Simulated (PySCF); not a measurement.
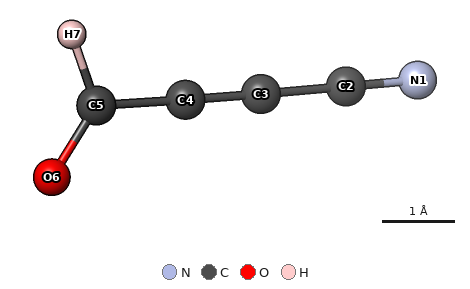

*The structure as given in the input (ball-and-stick view, seen at a tilt; atoms are numbered from 1 in the order of the input).*

Bond lengths as drawn: C–C 1.21 to 1.43 Å, C–H 1.11 Å, C–N 1.15 Å and C–O 1.20 Å.

# Run report: C₄HNO, excited-state calculation

C₄HNO, computed with TDDFT HSE06/6-31G-J, vertical, gas phase, core orbitals frozen in the response (PySCF 2.14.0).

The geometry comes from this level: GFN2-xTB. It belongs to a series of runs on one base structure; here: HSE06/6-31G-J; 1 states; aux def2-universal-jkfit.

Log:
```
final grid: 72408 points
cycle   1  E = -282.3913350392  dE =  1.238e+00  |g| = 8.262e-01  |ddm| = 4.177e+00
cycle   2  E = -281.4752209105  dE =  9.161e-01  |g| = 2.197e+00  |ddm| = 8.112e+00
cycle   3  E = -282.5412344828  dE = -1.066e+00  |g| = 9.854e-02  |ddm| = 5.576e+00
cycle   4  E = -282.5415771384  dE = -3.427e-04  |g| = 9.713e-02  |ddm| = 3.591e-01
cycle   5  E = -282.5436271312  dE = -2.050e-03  |g| = 4.644e-02  |ddm| = 1.857e-01
cycle   6  E = -282.5440699298  dE = -4.428e-04  |g| = 9.074e-03  |ddm| = 7.961e-02
cycle   7  E = -282.5440875903  dE = -1.766e-05  |g| = 2.684e-03  |ddm| = 1.658e-02
cycle   8  E = -282.5440881471  dE = -5.568e-07  |g| = 1.975e-03  |ddm| = 6.283e-03
cycle   9  E = -282.5440892088  dE = -1.062e-06  |g| = 2.588e-04  |ddm| = 3.311e-03
cycle  10  E = -282.5440892253  dE = -1.643e-08  |g| = 5.606e-05  |ddm| = 4.309e-04
cycle  11  E = -282.5440892262  dE = -9.446e-10  |g| = 8.737e-06  |ddm| = 1.018e-04
converged SCF energy = -282.5440892262

Static polarisability (au): isotropic 46.374, principal 16.807 25.526 96.789

Singlet excitations
state   eV       nm        f      main configurations
  1   3.4136    363.2   0.00000   H->L 0.96

Triplet excitations (Tamm-Dancoff, eV): 2.7805 3.5350 3.9765 4.5513 5.2867
```

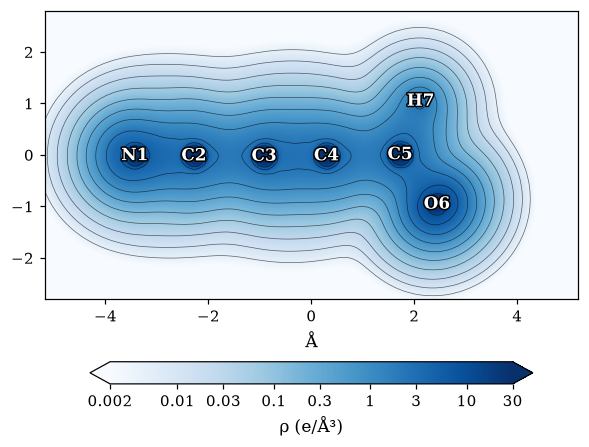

*Total electron density on the molecular plane.*

The section cuts through N, C, O and H sites. C–C (1.21 Å): ρ is about 2.6 e/Å³ halfway. C–H (1.11 Å): ρ at the midpoint is about 1.9 e/Å³.

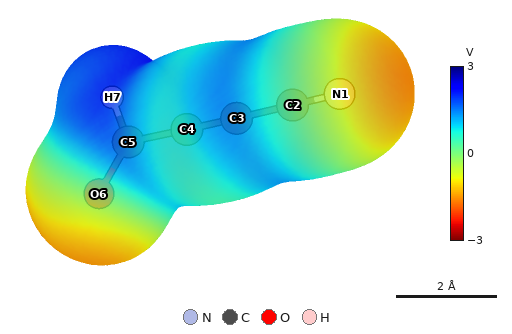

*The molecular electrostatic potential painted on the density surface at 0.004 e/bohr³, seen at a tilt; red is negative and blue positive.*

A positive charge is drawn to the negative regions and a negative charge to the positive ones.

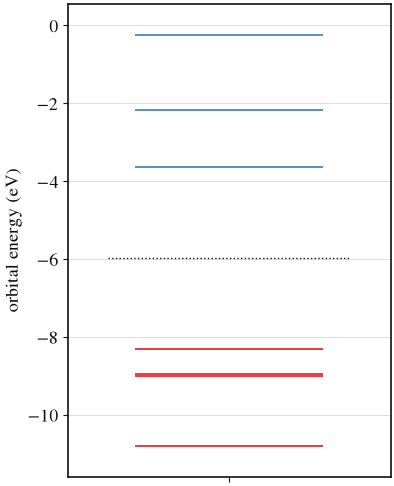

*Orbital energies near the frontier; the dotted line parts filled from empty levels, and levels within 0.02 eV of each other stand side by side.*

Highest filled −8.31 eV, lowest empty −3.63 eV, 4.68 eV apart.

This output came from the following input.

Input:
```
{"job": {"kind": "uv", "xc": "HSE06", "basis": "6-31G-J", "nstates": 1, "ntriplets": 5, "tda": false, "scf": {"aux": "def2-universal-jkfit"}}, "charge": 0, "multiplicity": 1}
N      3.180615    -0.519416     1.146029
C      2.109143    -0.348405     0.769923
C      0.837565    -0.144494     0.323019
C     -0.288262     0.041769    -0.086003
C     -1.610284     0.263479    -0.582362
O     -2.622028     0.129800     0.046615
H     -1.603415     0.582172    -1.644298
```

The first line tells a small driver script what to run in PySCF; the rest is the geometry in Å.

Run as:
```bash
OMP_NUM_THREADS=1 python <driver script> task.json out
```

Results in brief:

| quantity | value |
| --- | --- |
| outcome | converged |
| total energy | −282.544089 hartree |
| HOMO | −8.31 eV |
| LUMO | −3.63 eV |
| dipole moment | 2.32 D |
| mean polarisability | 46.37 a.u. |
| lowest singlet excitation | 3.41 eV |
| hardware | 1 CPU thread, shared host |
| wall time | 5.7 s |
| peak memory | 0.36 GiB |

Settings chosen away from the usual ones: HSE06/6-31G-J; 1 states; aux def2-universal-jkfit.

Hardware used: one thread of AMD EPYC 9R45. The machine was shared with other jobs.
